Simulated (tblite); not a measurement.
**C5H9FSi: saddle-point search**

System: C5H9FSi, SMILES F[C@@H]1[SiH2][C@H]1C1CC1.
Method: GFN2-xTB saddle search (eigenvector following) and harmonic vibrations, gas phase (tblite 0.8.0).

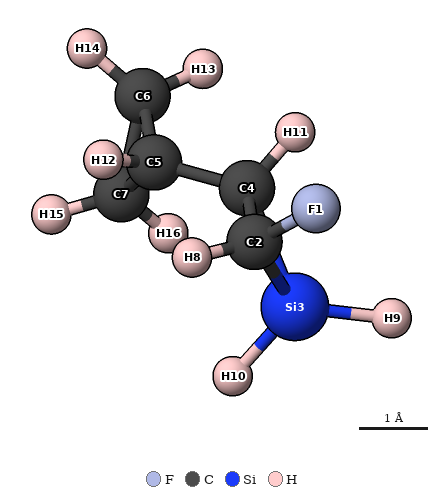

Figure 1. The input geometry (ball-and-stick view, seen at a tilt; atoms are numbered from 1 in the order of the input). Bond lengths as drawn: C–C 1.50 to 1.53 Å, C–F 1.38 Å, C–H 1.08 to 1.09 Å, C–Si 1.89 to 1.90 Å and H–Si 1.45 Å.

## Input
```
{"job": {"xc": "GFN2-xTB", "basis": "xTB", "kind": "saddle"}, "charge": 0, "multiplicity": 1}
F      2.869749     0.608997    -1.178729
C      1.957103     0.496591    -0.154912
Si     1.593653    -1.191765     0.621352
C      0.597455    -0.080224    -0.554400
C     -0.635701     0.653365    -0.114467
C     -1.979773     0.285695    -0.671901
C     -1.651470    -0.035696     0.752346
H      1.962530     1.424928     0.408962
H      2.279081    -2.348563     0.087146
H      1.237606    -1.141951     2.025987
H      0.573301    -0.371546    -1.601221
H     -0.472611     1.706255     0.088545
H     -2.035432    -0.531609    -1.375513
H     -2.691594     1.073233    -0.869200
H     -2.138162     0.522902     1.536765
H     -1.465734    -1.070612     0.999238
```

The first line tells a small driver script what to run in tblite; the rest is the geometry in Å.

Run as:
```bash
OMP_NUM_THREADS=1 python <driver script> task.json out
```

## Output
```
step      E/eV     max force
  0    -589.77944   0.0361
  1    -589.78224   0.0499
  2    -589.78090   0.0802
  3    -589.78113   0.0277
  4    -589.78101   0.0645
  5    -589.78115   0.0091
  6    -589.78116   0.0000
lowest wavenumbers (cm-1): -44.3 125.9 200.8 230.3 323.8 352.4
```

## Trajectory as extended XYZ (Å, eV, eV/Å), 7 frames, from step=0 to step=6
```
16
Properties=species:S:1:pos:R:3:forces:R:3 step=0 energy=-589.77944
F     2.8697    0.6090   -1.1787   -0.0240   0.0080  -0.0050
C     1.9571    0.4966   -0.1549   -0.0100   0.0130  -0.0040
Si    1.5937   -1.1918    0.6214    0.0110  -0.0110   0.0080
C     0.5975   -0.0802   -0.5544   -0.0110  -0.0110   0.0010
C    -0.6357    0.6534   -0.1145   -0.0090  -0.0160   0.0100
C    -1.9798    0.2857   -0.6719    0.0260  -0.0250   0.0020
C    -1.6515   -0.0357    0.7523    0.0060   0.0180  -0.0070
H     1.9625    1.4249    0.4090   -0.0240   0.0050  -0.0010
H     2.2791   -2.3486    0.0871    0.0000  -0.0010  -0.0290
H     1.2376   -1.1420    2.0260    0.0030  -0.0160   0.0080
H     0.5733   -0.3715   -1.6012   -0.0020  -0.0040   0.0090
H    -0.4726    1.7063    0.0885    0.0130   0.0120  -0.0080
H    -2.0354   -0.5316   -1.3755    0.0340   0.0080   0.0060
H    -2.6916    1.0732   -0.8692    0.0160   0.0100  -0.0140
H    -2.1382    0.5229    1.5368   -0.0110   0.0110   0.0020
H    -1.4657   -1.0706    0.9992   -0.0180   0.0000   0.0200
16
Properties=species:S:1:pos:R:3:forces:R:3 step=1 energy=-589.78224
F     2.8305    0.6085   -1.2292   -0.0200  -0.0030   0.0210
C     1.9527    0.4971   -0.1747   -0.0120  -0.0170  -0.0100
Si    1.6343   -1.1820    0.6457   -0.0010   0.0200  -0.0110
C     0.5895   -0.1039   -0.5202    0.0230  -0.0060  -0.0060
C    -0.6355    0.6414   -0.0814   -0.0430  -0.0130   0.0060
C    -1.9690    0.3129   -0.6868    0.0310  -0.0060   0.0360
C    -1.6895   -0.0478    0.7401    0.0120   0.0180  -0.0450
H     1.9566    1.4356    0.3727   -0.0060  -0.0060  -0.0020
H     2.3051   -2.3352    0.0828   -0.0030   0.0040  -0.0010
H     1.3296   -1.1290    2.0629    0.0060  -0.0050  -0.0190
H     0.5417   -0.4306   -1.5565    0.0040   0.0090   0.0280
H    -0.4533    1.6853    0.1533   -0.0090  -0.0200  -0.0070
H    -2.0104   -0.4859   -1.4125    0.0090   0.0090   0.0160
H    -2.6589    1.1185   -0.8908    0.0110  -0.0100   0.0060
H    -2.1893    0.5063    1.5201    0.0010   0.0040  -0.0050
H    -1.5342   -1.0912    0.9745   -0.0040   0.0210  -0.0060
16
Properties=species:S:1:pos:R:3:forces:R:3 step=2 energy=-589.78090
F     2.8073    0.5883   -1.2719   -0.0190  -0.0040   0.0260
C     1.9517    0.4965   -0.1975   -0.0170  -0.0220  -0.0060
Si    1.6592   -1.1652    0.6687   -0.0100   0.0460  -0.0160
C     0.5853   -0.1196   -0.5012    0.0300   0.0000  -0.0090
C    -0.6354    0.6296   -0.0574   -0.0580  -0.0080   0.0050
C    -1.9641    0.3428   -0.6955    0.0470  -0.0140   0.0610
C    -1.7128   -0.0719    0.7233    0.0170   0.0190  -0.0760
H     1.9611    1.4479    0.3281   -0.0060  -0.0200  -0.0100
H     2.3244   -2.3260    0.1163    0.0030  -0.0060  -0.0030
H     1.3824   -1.0845    2.0902    0.0050  -0.0020  -0.0180
H     0.5187   -0.4743   -1.5275    0.0060   0.0140   0.0400
H    -0.4404    1.6625    0.2175   -0.0210  -0.0590  -0.0160
H    -2.0061   -0.4303   -1.4498    0.0120   0.0300   0.0370
H    -2.6377    1.1664   -0.8827    0.0120  -0.0210   0.0120
H    -2.2160    0.4635    1.5144    0.0010  -0.0010  -0.0120
H    -1.5776   -1.1257    0.9248   -0.0010   0.0500  -0.0150
16
Properties=species:S:1:pos:R:3:forces:R:3 step=3 energy=-589.78113
F     2.7934    0.5787   -1.2920   -0.0070  -0.0020   0.0100
C     1.9498    0.4951   -0.2081   -0.0060  -0.0090  -0.0030
Si    1.6727   -1.1570    0.6791   -0.0040   0.0160   0.0010
C     0.5829   -0.1278   -0.4898    0.0120  -0.0010  -0.0030
C    -0.6362    0.6232   -0.0455   -0.0220  -0.0060   0.0030
C    -1.9604    0.3578   -0.6991    0.0180  -0.0020   0.0210
C    -1.7254   -0.0816    0.7134    0.0030   0.0050  -0.0260
H     1.9609    1.4514    0.3075   -0.0020  -0.0040  -0.0020
H     2.3343   -2.3218    0.1297   -0.0010   0.0010   0.0000
H     1.4158   -1.0628    2.1033    0.0010  -0.0020  -0.0170
H     0.5077   -0.4970   -1.5095    0.0020   0.0040   0.0130
H    -0.4366    1.6487    0.2478   -0.0060  -0.0160  -0.0040
H    -2.0008   -0.4019   -1.4657    0.0040   0.0080   0.0130
H    -2.6262    1.1890   -0.8781    0.0040  -0.0100   0.0040
H    -2.2324    0.4444    1.5083    0.0040   0.0000  -0.0060
H    -1.5993   -1.1385    0.8988   -0.0010   0.0180  -0.0050
16
Properties=species:S:1:pos:R:3:forces:R:3 step=4 energy=-589.78101
F     2.7723    0.5537   -1.3319   -0.0110  -0.0020   0.0170
C     1.9477    0.4939   -0.2317   -0.0070  -0.0060   0.0010
Si    1.6947   -1.1378    0.7009   -0.0030   0.0230  -0.0310
C     0.5793   -0.1423   -0.4735    0.0150   0.0020  -0.0050
C    -0.6356    0.6108   -0.0221   -0.0370   0.0070   0.0050
C    -1.9537    0.3879   -0.7047    0.0260  -0.0200   0.0470
C    -1.7458   -0.1063    0.6953    0.0130   0.0130  -0.0540
H     1.9638    1.4635    0.2599   -0.0040  -0.0240  -0.0130
H     2.3527   -2.3119    0.1672    0.0010   0.0010   0.0010
H     1.4563   -1.0138    2.1246    0.0020   0.0030   0.0100
H     0.4856   -0.5379   -1.4819    0.0050   0.0100   0.0250
H    -0.4251    1.6224    0.3133   -0.0180  -0.0590  -0.0190
H    -1.9936   -0.3442   -1.4990    0.0080   0.0310   0.0350
H    -2.6062    1.2340   -0.8634    0.0100  -0.0170   0.0080
H    -2.2549    0.3996    1.5019    0.0000  -0.0090  -0.0150
H    -1.6375   -1.1716    0.8452   -0.0010   0.0480  -0.0120
16
Properties=species:S:1:pos:R:3:forces:R:3 step=5 energy=-589.78115
F     2.7861    0.5722   -1.3029    0.0020   0.0000  -0.0030
C     1.9485    0.4944   -0.2146    0.0000   0.0000   0.0000
Si    1.6798   -1.1517    0.6848    0.0000  -0.0020   0.0030
C     0.5817   -0.1324   -0.4843   -0.0020   0.0000   0.0010
C    -0.6363    0.6193   -0.0386    0.0040  -0.0020   0.0000
C    -1.9579    0.3663   -0.7004   -0.0010   0.0040  -0.0050
C    -1.7319   -0.0875    0.7077   -0.0020  -0.0030   0.0060
H     1.9604    1.4538    0.2947    0.0000   0.0040   0.0020
H     2.3401   -2.3187    0.1387    0.0000   0.0000  -0.0010
H     1.4302   -1.0496    2.1089   -0.0010   0.0000  -0.0010
H     0.5014   -0.5092   -1.5002   -0.0010  -0.0020  -0.0040
H    -0.4340    1.6400    0.2660    0.0030   0.0080   0.0030
H    -1.9972   -0.3855   -1.4740   -0.0010  -0.0060  -0.0060
H    -2.6198    1.2013   -0.8742   -0.0020   0.0020  -0.0010
H    -2.2400    0.4333    1.5049    0.0000   0.0030   0.0030
H    -1.6111   -1.1460    0.8835    0.0000  -0.0060   0.0020
16
Properties=species:S:1:pos:R:3:forces:R:3 step=6 energy=-589.78116
F     2.7856    0.5708   -1.3048    0.0000   0.0000   0.0000
C     1.9485    0.4945   -0.2158    0.0000   0.0000   0.0000
Si    1.6806   -1.1506    0.6858    0.0000   0.0000   0.0000
C     0.5816   -0.1329   -0.4839    0.0000   0.0000   0.0000
C    -0.6361    0.6187   -0.0374    0.0000   0.0000   0.0000
C    -1.9574    0.3677   -0.7007    0.0000   0.0000   0.0000
C    -1.7326   -0.0890    0.7071    0.0000   0.0000   0.0000
H     1.9607    1.4548    0.2921    0.0000   0.0000   0.0000
H     2.3406   -2.3182    0.1408    0.0000   0.0000   0.0000
H     1.4304   -1.0470    2.1097    0.0000   0.0000   0.0000
H     0.5003   -0.5109   -1.4994    0.0000   0.0000   0.0000
H    -0.4331    1.6388    0.2696    0.0000   0.0000   0.0000
H    -1.9968   -0.3829   -1.4757    0.0000   0.0000   0.0000
H    -2.6190    1.2033   -0.8734    0.0000   0.0000   0.0000
H    -2.2404    0.4310    1.5050    0.0000   0.0000   0.0000
H    -1.6127   -1.1481    0.8811    0.0000   0.0000   0.0000
```

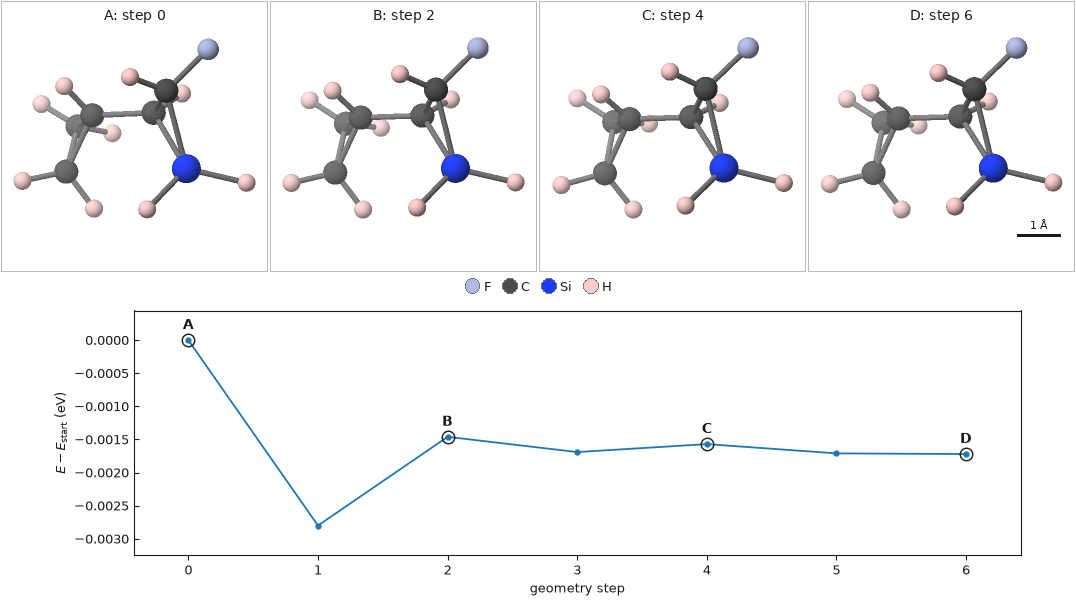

Figure 2. Frames of the saddle-point search (ball-and-stick view, seen at a tilt) above the curves, on which the letters mark them (steps are counted from 0).

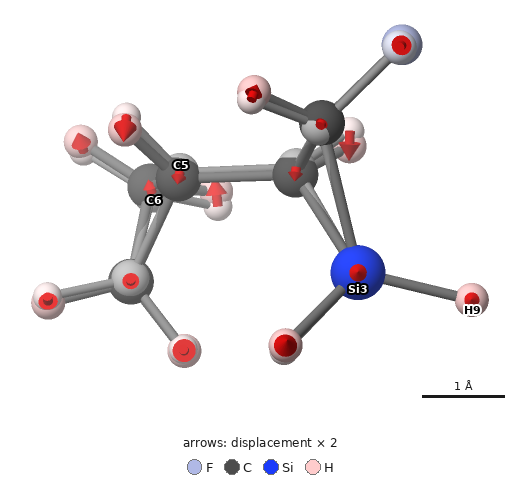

Figure 3. Start (faint) and end (solid) with the displacements as red arrows, magnified 2 times (ball-and-stick view, seen at a tilt). The two geometries are laid on each other by the best rigid fit. The atom that moves furthest after the best rigid fit is H10 (0.23 Å). Largest moves by element: H 0.23 Å, F 0.16 Å, Si 0.12 Å, C 0.11 Å. After 6 geometry steps the energy has fallen by 0.002 eV. Largest force component: 0.034 eV/Å at the start, under 0.0001 eV/Å at the end. (Atoms are counted from 1 in the order of the input.)

## Key numbers

- outcome: converged
- total energy: −589.7812 eV
- point group: C1
- hardware: 1 CPU thread, shared host
- wall time: 2.3 s
- peak memory: 0.19 GiB

Hardware: one thread of Arm Neoverse V2. The machine was shared with other jobs.
